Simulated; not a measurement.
# Work function of Al(110) under Ba

PBE in the unnamed code; the work function is that of the covered face.

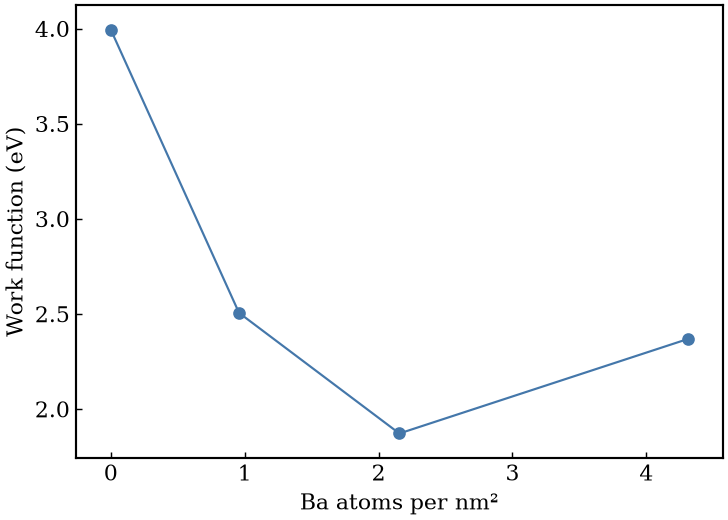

The clean face has 3.99 eV. With Ba the work function falls to 1.87 eV at 2.2 per nm², and then rises again to 2.37 eV. The change per atom is largest for the thinnest layers; as the atoms come closer their dipoles weaken each other. Ba was placed in hollows in every run. Whether layers this dense form on the real surface, or with other sites, isn't tested.

Unless a measurement is named, the values are calculated.

Measured cost of this study's runs, whether or not they are used above (unnamed code, PBE, cutoff 420 eV), all on 4 threads of Arm Neoverse V2, shared host:

| run | formula | atoms | k-mesh | wall time |
| --- | --- | --- | --- | --- |
| relaxation of atoms | Al | 5 | 8×10×1 | 6.1 s |
| relaxation of atoms | BaAl45 | 46 | 3×4×1 | 6.2 min |
| relaxation of atoms and DOS | BaAl20 | 21 | 4×5×1 | 1.8 min |
| relaxation of atoms and DOS | BaAl10 | 22 | 4×5×1 | 1.9 min |
